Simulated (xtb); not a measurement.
**Geometry relaxation, with input and output: C2H5B5 (charge −2) (part 2 of 4)**

The same run, continued: C2H5B5, charge −2; GFN2-xTB (xtb 6.7.1). The geometry comes from this level: GFN2-xTB.

Geometry of the input (Å):
```
B  -0.3424  0.2385  1.2526
B  0.1907  -1.2646  0.3235
B  0.2985  0.2729  -0.2676
B  -1.2260  -1.1332  1.1294
B  -1.2573  -0.2815  -0.2641
H  -0.1911  1.0418  2.2248
H  0.9800  -2.2503  0.1865
C  1.2094  1.1149  -1.1139
C  1.9464  1.8044  -1.8117
H  2.5965  2.4122  -2.4106
H  -2.0149  -1.8612  1.8541
H  -2.1898  -0.0939  -1.1030
```

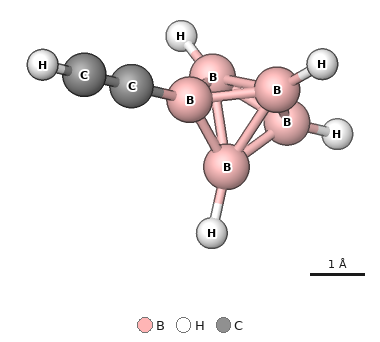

**Figure 1.** The structure as given in the input (ball-and-stick view, seen at a tilt).

**What the program printed, continued**
```
 iter      E             dE          RMSdq      gap      omega  full diag
   1    -13.1938649 -0.131939E+02  0.553E-03    2.99       0.0  T
   2    -13.1938649  0.623460E-09  0.337E-03    2.99       8.6  T
   3    -13.1938649  0.654664E-07  0.201E-03    2.99      14.4  T
   4    -13.1938649 -0.687439E-07  0.274E-04    2.99     105.3  T
   5    -13.1938649 -0.478185E-09  0.166E-04    2.99     173.9  T
     SCC iter.                  ...        0 min,  0.002 sec
     gradient                   ...        0 min,  0.003 sec
 * total energy  :   -12.9800648 Eh     change       -0.1386791E-06 Eh
   gradient norm :     0.0001358 Eh/α   predicted    -0.7003944E-07 ( -49.50%)
   displ. norm   :     0.0015344 α      lambda       -0.8445173E-07
   maximum displ.:     0.0007862 α      in ANC's #21, #2, #24, ...

........................................................................
.............................. CYCLE    8 ..............................
........................................................................

 iter      E             dE          RMSdq      gap      omega  full diag
   1    -13.1938756 -0.131939E+02  0.315E-03    2.99       0.0  T
   2    -13.1938756  0.171807E-08  0.199E-03    2.99      14.5  T
   3    -13.1938755  0.362300E-07  0.177E-03    2.99      16.3  T
   4    -13.1938756 -0.429114E-07  0.236E-04    2.99     122.4  T
   5    -13.1938756 -0.588152E-09  0.117E-04    2.99     247.0  T
     SCC iter.                  ...        0 min,  0.002 sec
     gradient                   ...        0 min,  0.003 sec
 * total energy  :   -12.9800649 Eh     change       -0.8749539E-07 Eh
   gradient norm :     0.0001061 Eh/α   predicted    -0.4116594E-07 ( -52.95%)
   displ. norm   :     0.0021474 α      lambda       -0.7026311E-07
   maximum displ.:     0.0011745 α      in ANC's #2, #3, #21, ...

   *** GEOMETRY OPTIMIZATION CONVERGED AFTER 8 ITERATIONS ***

------------------------------------------------------------------------
 total energy gain   :        -0.0000051 Eh       -0.0032 kcal/mol
 total RMSD          :         0.0129651 a0        0.0069 Å
 total power (kW/mol):        -0.0016856 (step)   -0.2763 (real)
------------------------------------------------------------------------

 ANCopt (total)                0 d,  0 h,  0 min,  0.049 sec
 optimizer setup                ...        0 min,  0.000 sec (  0.183%)
 model hessian                  ...        0 min,  0.001 sec (  1.868%)
 ANC generation                 ...        0 min,  0.000 sec (  0.524%)
 coordinate transformation      ...        0 min,  0.000 sec (  0.125%)
 single point calculation       ...        0 min,  0.046 sec ( 93.896%)
 optimization log               ...        0 min,  0.001 sec (  1.184%)
 hessian update                 ...        0 min,  0.000 sec (  0.106%)
 rational function              ...        0 min,  0.001 sec (  1.394%)

================
 final structure:
================
12
 xtb: 6.7.1 (unknown-commit)
B           -0.34323093259179        0.23894555691753        1.24932435104753
B            0.18948790116713       -1.26400580175657        0.32079735175394
B            0.29401442040661        0.27254664110628       -0.27321726020194
B           -1.22404511627847       -1.13345811530166        1.13223745702043
B           -1.25992296771303       -0.28351422996554       -0.26443557817665
H           -0.18805115119424        1.04586244499430        2.21672730095735
H            0.97906014209334       -2.24815144209505        0.18226572251279
C            1.20576641796889        1.11678424341237       -1.11492360901521
C            1.95045175359570        1.80560107761514       -1.80499491705854
H            2.60401194699318        2.41030703359386       -2.40330976644300
H           -2.00981559735208       -1.86106563233418        1.85926391321935
H           -2.19773681709536       -0.09983177618647       -1.09973496561621

 Bond Distances (Angstroems)
 ---------------------------
B1-B2=1.8452         B1-B3=1.6509         B1-B4=1.6349         B1-B5=1.8452         B1-H6=1.2693         B2-B1=1.8452
B2-B3=1.6507         B2-B4=1.6351         B2-B5=1.8452         B2-H7=1.2693         B3-B1=1.6509         B3-B2=1.6507
B3-B5=1.6505         B3-C8=1.5008         B4-B1=1.6349         B4-B2=1.6351         B4-B5=1.6354         B4-H11=1.2944
B5-B1=1.8452         B5-B2=1.8452         B5-B3=1.6505         B5-B4=1.6354         B5-H12=1.2692        H6-B1=1.2693
H7-B2=1.2693         C8-B3=1.5008         C8-C9=1.2269         C9-C8=1.2269         C9-H10=1.0727        H10-C9=1.0727
H11-B4=1.2944        H12-B5=1.2692
 B  H  Rav=1.2756 sigma=0.0109  Rmin=1.2692  Rmax=1.2944     4
 B  B  Rav=1.7103 sigma=0.0956  Rmin=1.6349  Rmax=1.8452     9
 C  H  Rav=1.0727 sigma=0.0000  Rmin=1.0727  Rmax=1.0727     1
 C  B  Rav=1.5008 sigma=0.0000  Rmin=1.5008  Rmax=1.5008     1
 C  C  Rav=1.2269 sigma=0.0000  Rmin=1.2269  Rmax=1.2269     1

 selected bond angles (degree)
 --------------------
B3-B1-B2= 56.02                B4-B1-B2= 55.65                B4-B1-B3= 99.15                B5-B1-B2= 60.00
B5-B1-B3= 56.01                B5-B1-B4= 55.66                H6-B1-B2=150.00                H6-B1-B3=130.00
H6-B1-B4=130.85                H6-B1-B5=150.00                B3-B2-B1= 56.03                B4-B2-B1= 55.64
B4-B2-B3= 99.15                B5-B2-B1= 60.00                B5-B2-B3= 56.01                B5-B2-B4= 55.66
H7-B2-B1=150.00                H7-B2-B3=130.02                H7-B2-B4=130.83                H7-B2-B5=150.00
B2-B3-B1= 67.96                B5-B3-B1= 67.96                B5-B3-B2= 67.97                C8-B3-B1=139.75
C8-B3-B2=139.81                C8-B3-B5=139.86                B2-B4-B1= 68.70                B5-B4-B1= 68.70
B5-B4-B2= 68.69                H11-B4-B1=139.35               H11-B4-B2=139.35               H11-B4-B5=139.34
B2-B5-B1= 60.00                B3-B5-B1= 56.03                B3-B5-B2= 56.02                B4-B5-B1= 55.64
B4-B5-B2= 55.65                B4-B5-B3= 99.15                H12-B5-B1=150.00               H12-B5-B2=150.00
H12-B5-B3=130.05               H12-B5-B4=130.80               C9-C8-B3=179.88                H10-C9-C8=179.67

 selected dihedral angles (degree)
 ---------------------------------
B3-B2-B1-B4=133.86            B3-B2-B1-B5= 67.09            B3-B2-B1-H6=247.49            B4-B2-B1-B3=226.14
B4-B2-B1-B5=293.22            B4-B2-B1-H6=113.63            B5-B2-B1-B3=292.91            B5-B2-B1-B4= 66.78
B5-B2-B1-H6=180.40            H7-B2-B1-B3=112.56            H7-B2-B1-B4=246.42            H7-B2-B1-B5=179.65
H7-B2-B1-H6=  0.05            B2-B3-B1-B4=322.92            B2-B3-B1-B5=285.83            B2-B3-B1-H6=142.92
B5-B3-B1-B2= 74.17            B5-B3-B1-B4= 37.09            B5-B3-B1-H6=217.09            C8-B3-B1-B2=217.13
C8-B3-B1-B4=180.05            C8-B3-B1-B5=142.96            C8-B3-B1-H6=  0.05            B1-B3-B2-B4= 37.08
B1-B3-B2-B5= 74.17            B1-B3-B2-H7=217.08            B5-B3-B2-B1=285.83            B5-B3-B2-B4=322.91
B5-B3-B2-H7=142.91            C8-B3-B2-B1=142.81            C8-B3-B2-B4=179.89            C8-B3-B2-B5=216.98
C8-B3-B2-H7=359.89            B2-B4-B1-B3= 37.27            B2-B4-B1-B5= 74.54            B2-B4-B1-H6=217.27
B5-B4-B1-B2=285.46            B5-B4-B1-B3=322.73            B5-B4-B1-H6=142.73            H11-B4-B1-B2=142.75
H11-B4-B1-B3=180.02           H11-B4-B1-B5=217.28           H11-B4-B1-H6=  0.00           B1-B4-B2-B3=322.73
B1-B4-B2-B5=285.46            B1-B4-B2-H7=142.72            B5-B4-B2-B1= 74.54            B5-B4-B2-B3= 37.27
B5-B4-B2-H7=217.27            H11-B4-B2-B1=217.25           H11-B4-B2-B3=179.98           H11-B4-B2-B5=142.71
H11-B4-B2-H7=359.98           B2-B5-B1-B3= 67.10            B2-B5-B1-B4=293.24            B2-B5-B1-H6=179.60
B3-B5-B1-B2=292.90            B3-B5-B1-B4=226.14            B3-B5-B1-H6=112.50            B4-B5-B1-B2= 66.76
B4-B5-B1-B3=133.86            B4-B5-B1-H6=246.35            H12-B5-B1-B2=180.28           H12-B5-B1-B3=247.38
H12-B5-B1-B4=113.52           H12-B5-B1-H6=359.87           B1-B5-B2-B3=292.89            B1-B5-B2-B4= 66.75
B1-B5-B2-H7=180.35            B3-B5-B2-B1= 67.11            B3-B5-B2-B4=133.86            B3-B5-B2-H7=247.46
B4-B5-B2-B1=293.25            B4-B5-B2-B3=226.14            B4-B5-B2-H7=113.60            H12-B5-B2-B1=179.72
H12-B5-B2-B3=112.61           H12-B5-B2-B4=246.47           H12-B5-B2-H7=  0.07           B1-B5-B3-B2= 74.16
B1-B5-B3-C8=217.14            B2-B5-B3-B1=285.84            B2-B5-B3-C8=142.98            B4-B5-B3-B1=322.92
B4-B5-B3-B2= 37.08            B4-B5-B3-C8=180.06            H12-B5-B3-B1=142.92           H12-B5-B3-B2=217.08
H12-B5-B3-C8=  0.06           B1-B5-B4-B2=285.45            B1-B5-B4-H11=142.73           B2-B5-B4-B1= 74.55
B2-B5-B4-H11=217.28           B3-B5-B4-B1= 37.28            B3-B5-B4-B2=322.72            B3-B5-B4-H11=180.01
H12-B5-B4-B1=217.28           H12-B5-B4-B2=142.73           H12-B5-B4-H11=  0.00          C9-C8-B3-B1=190.13
C9-C8-B3-B2= 70.26            C9-C8-B3-B5=310.13            H10-C9-C8-B3=191.17
           -------------------------------------------------
          |                Final Singlepoint                |
           -------------------------------------------------

          ...................................................
          :                      SETUP                      :
          :.................................................:
          :  # basis functions                  33          :
          :  # atomic orbitals                  33          :
          :  # shells                           19          :
          :  # electrons                        30          :
          :  max. iterations                   250          :
          :  Hamiltonian                  GFN2-xTB          :
          :  restarted?                      false          :
          :  GBSA solvation                  false          :
          :  PC potential                    false          :
          :  electronic temp.          300.0000000     K    :
          :  accuracy                    1.0000000          :
          :  -> integral cutoff          0.2500000E+02      :
          :  -> integral neglect         0.1000000E-07      :
          :  -> SCF convergence          0.1000000E-05 Eh   :
          :  -> wf. convergence          0.1000000E-03 e    :
          :  Broyden damping             0.4000000          :
          :  net charge                         -2          :
          :  unpaired electrons                  0          :
          ...................................................

 iter      E             dE          RMSdq      gap      omega  full diag
   1    -13.1938756 -0.131939E+02  0.836E-05    2.99       0.0  T
   2    -13.1938756  0.754472E-10  0.986E-05    2.99     292.9  T
   3    -13.1938756 -0.159961E-09  0.246E-05    2.99    1173.1  T

   *** convergence criteria satisfied after 3 iterations ***

         #    Occupation            Energy/Eh            Energy/eV
      -------------------------------------------------------------
         1        2.0000           -0.2064085              -5.6167
       ...           ...                  ...                  ...
         9        2.0000           -0.0181374              -0.4935
        10        2.0000           -0.0181354              -0.4935
        11        2.0000            0.0516084               1.4043
        12        2.0000            0.0713489               1.9415
        13        2.0000            0.0713523               1.9416
        14        2.0000            0.1122507               3.0545
        15        2.0000            0.1122534               3.0546 (HOMO)
        16                          0.2221904               6.0461 (LUMO)
        17                          0.2222178               6.0469
        18                          0.3024681               8.2306
        19                          0.3025012               8.2315
        20                          0.3678413              10.0095
       ...                                ...                  ...
        33                          1.6709032              45.4676
      -------------------------------------------------------------
                  HL-Gap            0.1099370 Eh            2.9915 eV
             Fermi-level            0.1672219 Eh            4.5503 eV

 SCC (total)                   0 d,  0 h,  0 min,  0.005 sec
 SCC setup                      ...        0 min,  0.000 sec (  1.344%)
 Dispersion                     ...        0 min,  0.000 sec (  0.901%)
 classical contributions        ...        0 min,  0.000 sec (  0.237%)
 integral evaluation            ...        0 min,  0.001 sec ( 20.816%)
 iterations                     ...        0 min,  0.001 sec ( 21.869%)
 molecular gradient             ...        0 min,  0.003 sec ( 52.076%)
 printout                       ...        0 min,  0.000 sec (  2.466%)

         :::::::::::::::::::::::::::::::::::::::::::::::::::::
         ::                     SUMMARY                     ::
         :::::::::::::::::::::::::::::::::::::::::::::::::::::
         :: total energy             -12.980064858276 Eh    ::
         :: gradient norm              0.000105547597 Eh/a0 ::
         :: HOMO-LUMO gap              2.991538161246 eV    ::
         ::.................................................::
         :: SCC energy               -13.193872735850 Eh    ::
         :: -> isotropic ES            0.505722692693 Eh    ::
         :: -> anisotropic ES          0.032099995827 Eh    ::
         :: -> anisotropic XC          0.010468217294 Eh    ::
         :: -> dispersion             -0.014628205755 Eh    ::
         :: repulsion energy           0.213807877574 Eh    ::
         :: add. restraining           0.000000000000 Eh    ::
         :: total charge              -2.000000000000 e     ::
         :::::::::::::::::::::::::::::::::::::::::::::::::::::

           -------------------------------------------------
          |                Numerical Hessian                |
           -------------------------------------------------
step length          :   0.00500
SCC accuracy         :   0.30000
Hessian scale factor :   1.00000
frozen atoms in %    :   0.00000    0
RMS gradient         :   0.00011
estimated CPU  time      0.01 min

writing file <hessian>, containing the non-mass-weighted Hessian matrix in atomic units (Eₕ/Bohr²).

 projected vibrational frequencies (cm⁻¹)
eigval :       -0.00    -0.00    -0.00     0.00     0.00     0.00
eigval :      137.91   137.93   293.69   293.85   394.54   394.97
eigval :      444.55   448.66   448.84   492.58   493.05   649.28
eigval :      666.49   722.49   722.75   755.81   755.84   768.70
eigval :      847.27   847.36   925.70   925.79  1102.98  1260.20
eigval :     1441.92  1581.55  1581.91  1752.16  2044.09  3031.18
           -------------------------------------------------
          |                Property Printout                |
           -------------------------------------------------

    * Orbital Energies and Occupations

         #    Occupation            Energy/Eh            Energy/eV
      -------------------------------------------------------------
         1        2.0000           -0.2064084              -5.6167
       ...           ...                  ...                  ...
         3        2.0000           -0.0872319              -2.3737
         4        2.0000           -0.0710124              -1.9323
         5        2.0000           -0.0710089              -1.9323
         6        2.0000           -0.0599905              -1.6324
         7        2.0000           -0.0510889              -1.3902
         8        2.0000           -0.0199268              -0.5422
         9        2.0000           -0.0181373              -0.4935
        10        2.0000           -0.0181353              -0.4935
        11        2.0000            0.0516085               1.4043
        12        2.0000            0.0713490               1.9415
        13        2.0000            0.0713523               1.9416
        14        2.0000            0.1122507               3.0545
        15        2.0000            0.1122535               3.0546 (HOMO)
        16                          0.2221904               6.0461 (LUMO)
        17                          0.2222178               6.0469
        18                          0.3024681               8.2306
        19                          0.3025013               8.2315
        20                          0.3678413              10.0095
        21                          0.4453695              12.1191
        22                          0.5213550              14.1868
        23                          0.5984170              16.2838
        24                          0.5984490              16.2846
        25                          0.6070848              16.5196
        26                          0.6306289              17.1603
       ...                                ...                  ...
        33                          1.6709034              45.4676
      -------------------------------------------------------------
                  HL-Gap            0.1099370 Eh            2.9915 eV
             Fermi-level            0.1672220 Eh            4.5503 eV
```

Timing: the xtb run behind this (12 atoms in its input) took 0.55 s (wall time) on one thread of Arm Neoverse N1. Command: `xtb input.xyz --ohess vtight -I input.inp > input.out 2> xtb.err`. The host was shared with other jobs.
